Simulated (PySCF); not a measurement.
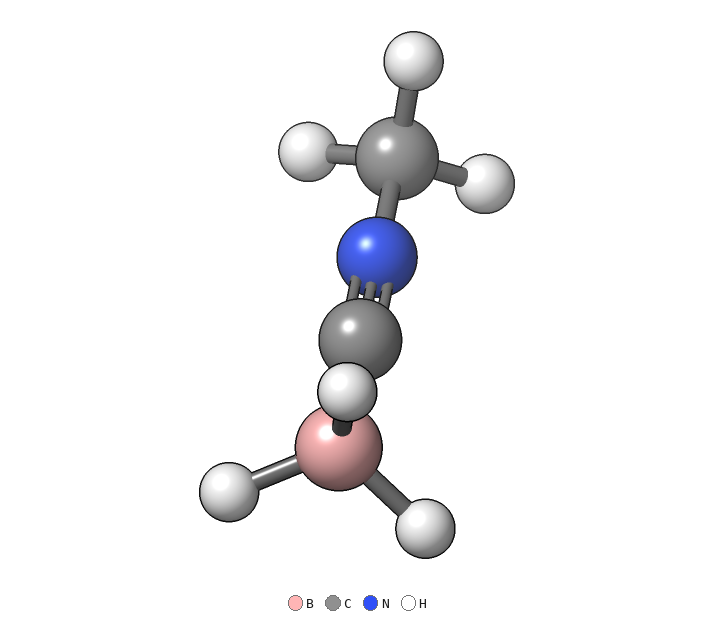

Rendered structure (ball-and-stick style). Multiple sticks mark multiple bonds (one Kekulé form).

The geometry was computed by an optimisation with GFN2-xTB. No frequency run is at hand to confirm it as a minimum.

**Which formula does it have?**

C₂H₆BN, 10 atoms: 2 carbon, 6 hydrogen, 1 boron and 1 nitrogen.

**Name functional groups in it.**

Among them: B–H bond.

**Give a SMILES string for it.**

[BH3-]C#[N+]C

**Does it have rings?**

It has no ring.

**Count the bonded pairs by element.**

3 B–H, 3 C–H, 2 C–N, 1 C–B.

More results for the same structure follow; atom numbers are the same in all pictures, views and colours differ.

## Geometry

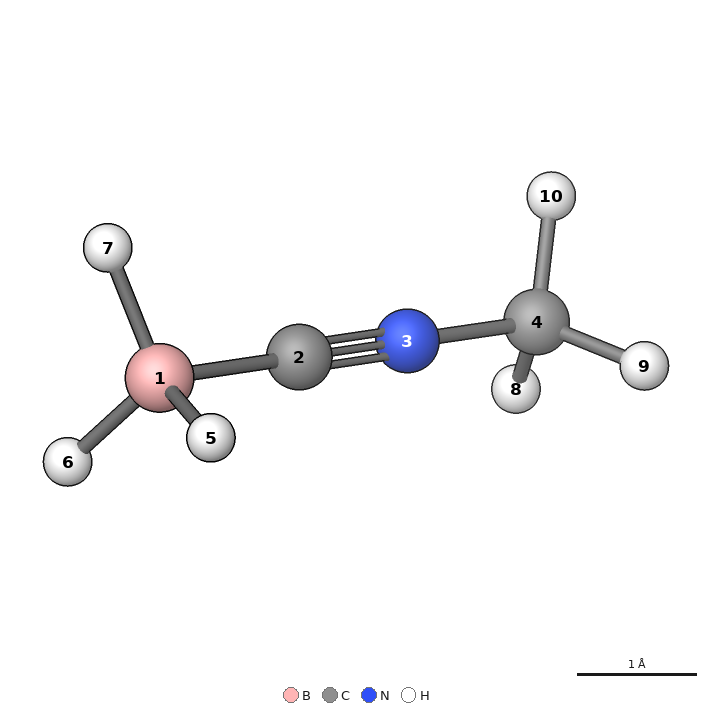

No frequency run is at hand to confirm it as a minimum.

Estimate the angles C2–B1–H5, B1–C2–N3, C2–N3–C4, N3–C4–H8.

| angle | degrees |
| --- | --- |
| C2–B1–H5 | 106.2 |
| B1–C2–N3 | 180.0 |
| C2–N3–C4 | 179.9 |
| N3–C4–H8 | 109.6 |

## Charges

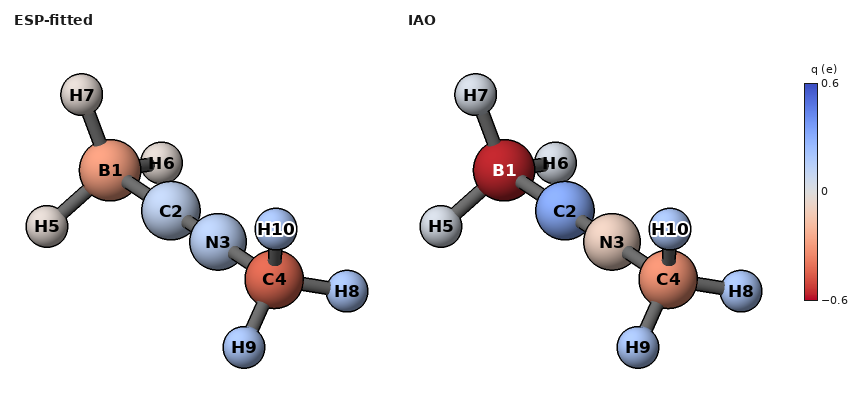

Atomic charges of one calculation by 2 schemes, on one colour scale. No frequency run is at hand to confirm it as a minimum. Method: PBE0/pcSseg-1 (PySCF 2.14.0).

**Which scheme gives the most polar picture (largest mean size of the charges)?**

The IAO charges are the largest in size here.

**On which atom do the schemes disagree most?**

On B1 (from −0.56 to −0.28 e).

List the charges (e), one line for each set of equivalent atoms.

```json
{"atom": "B1", "ESP-fitted": "−0.28", "IAO": "−0.56"}
{"atom": "C2", "ESP-fitted": "0.11", "IAO": "0.30"}
{"atom": "N3", "ESP-fitted": "0.14", "IAO": "−0.09"}
{"atom": "C4", "ESP-fitted": "−0.42", "IAO": "−0.31"}
{"atom": "H5, H6, H7", "ESP-fitted": "−0.03", "IAO": "0.04"}
{"atom": "H8, H9, H10", "ESP-fitted": "0.18", "IAO": "0.18"}
```

## Electronic properties

No frequency run is at hand to confirm it as a minimum. Method: PBE0/pcSseg-1, gas phase (PySCF 2.14.0).

**Estimate the LUMO energy (Kohn–Sham orbital).**

−0.10 eV.

**What is the HOMO energy (Kohn–Sham orbital)?**

−8.16 eV.

**What is the dipole moment?**

6.23 D.

## Quadrupole coupling

No frequency run is at hand to confirm it as a minimum. Electric field gradients from the ground-state density, B3LYP/pcJ-1 (PySCF 2.14.0), non-relativistic apart from any core potentials.

Give the largest field-gradient component, the quadrupole coupling constant and the asymmetry for 11B at B1 (Q = 40.59 mb), 14N at N3 (Q = 20.44 mb), 2H at H5 (Q = 2.86 mb), 2H at H8 (Q = 2.86 mb).

```csv
atom,V_zz (a.u.),e²qQ/h (MHz),η
B1,0.124,1.19,0.00
N3,0.273,1.31,0.00
H5,0.222,0.149,0.05
H8,0.286,0.192,0.08
```

The geometry is semi-empirical. Around B such bond lengths and angles can be off by a tenth of an ångström or more and by several degrees, and values that hang on the shape move with them.

Wall-clock times with 10 atoms in the input: PBE0/pcSseg-1 NMR shielding, 4.3 s; B3LYP/pcJ-1 indirect spin-spin coupling, 7.7 s. They ran on one thread (processor not recorded). This isn't a like-for-like benchmark.
